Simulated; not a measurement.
C2HBSi (SMILES B1C2=[Si]=C12)

Input file:

```
crystal:
  periodic: [false, false, false]
  atoms:
    - {symbol: C, position_ang: [-0.789099, -0.244016, -0.419154]}
    - {symbol: C, position_ang: [0.036884, 0.572231, 0.464523]}
    - {symbol: B, position_ang: [0.115148, -0.907385, 0.553249]}
    - {symbol: Si, position_ang: [-1.014504, 1.556416, -0.666630]}
    - {symbol: H, position_ang: [0.568641, -1.896576, 1.043072]}
basis:
  gaussian:
    orbitals: def2-TZVPD
hamiltonian:
  xc: pbe0
output:
  forces: true
  orbitals: {seedname: orbitals}
```

Command:

```sh
dft run input.yaml --threads 1 --pin off --max-ram 2610MiB --events-out events.jsonl --progress --plain --runs-dir runs
```

Geometry: PBE0-D3(BJ)/def2-SVP.

Method: isolated molecule in a Gaussian basis; Kohn-Sham density functional theory, functional PBE0.

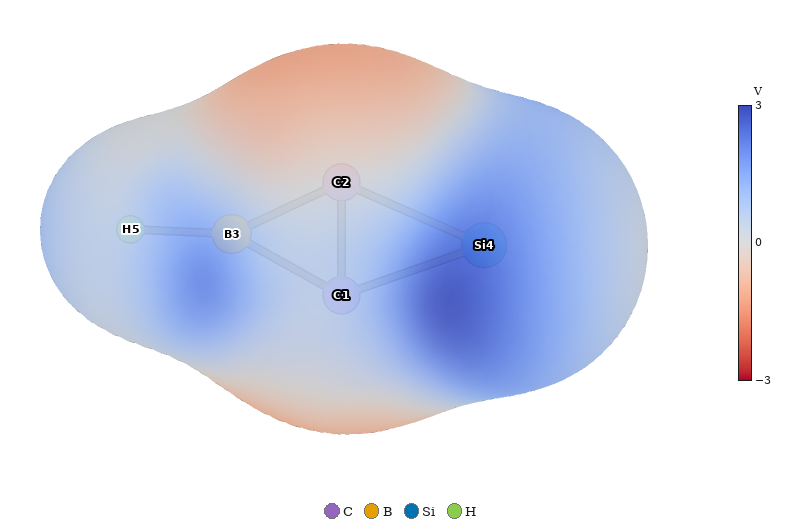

Figure 1. The molecular electrostatic potential painted on the density surface at 0.004 e/bohr³, seen at a tilt; the colour scale runs from red (negative) to blue (positive).

Where is the surface potential most negative and most positive?

Answer. The most negative region (about −1.2 V) lies over C1 and C2, the most positive (about +2.8 V) over Si4.

What dipole moment does the calculation give?

Answer. Its dipole moment is 0.70 D.

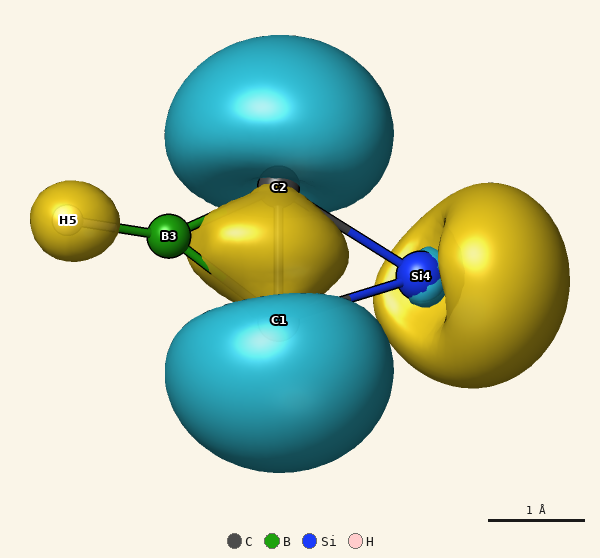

Figure 2. The HOMO at ±0.1 Å⁻³ᐟ² (yellow and cyan are the two phases), seen at a tilt.

Where does this orbital lie, and at what energy?

Answer. By Hirshfeld shares it lies mainly on C1 (about 35 %), C2 (about 35 %), Si4 (about 20 %) and B3 (about 5 %); it is symmetric in the molecular plane (an in-plane orbital: σ, lone-pair or in-plane π type). Its energy is −7.37 eV.

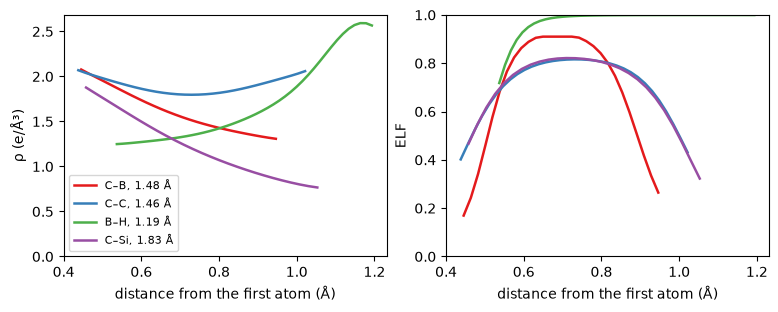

Figure 3. Electron density and ELF along straight lines between neighbouring atoms. The curves leave out the atomic cores.

Compare the contacts.

Answer. C–B (1.48 Å): the density is about 1.5 e/Å³ at the midpoint; the ELF peaks at about 0.90 between the atoms, as expected for a covalent bond.
C–C (1.46 Å): ρ at the midpoint is about 1.8 e/Å³; the ELF peaks at about 0.80 between the atoms, as expected for a covalent bond.
B–H (1.19 Å): the density is about 1.3 e/Å³ at the midpoint; the ELF climbs to about 1 towards the hydrogen, as it does in any bond to H (an ordinary covalent bond to hydrogen).
C–Si (1.83 Å): the density is about 0.9 e/Å³ at the midpoint; the ELF peaks at about 0.80 between the atoms; a shared electron pair.

Timing: the run behind this (5 atoms in its input) needed 9.6 s (wall time) on one thread of Intel Xeon at 2.5 GHz (Skylake/Cascade Lake). The host was shared with other jobs. The program was a development build.
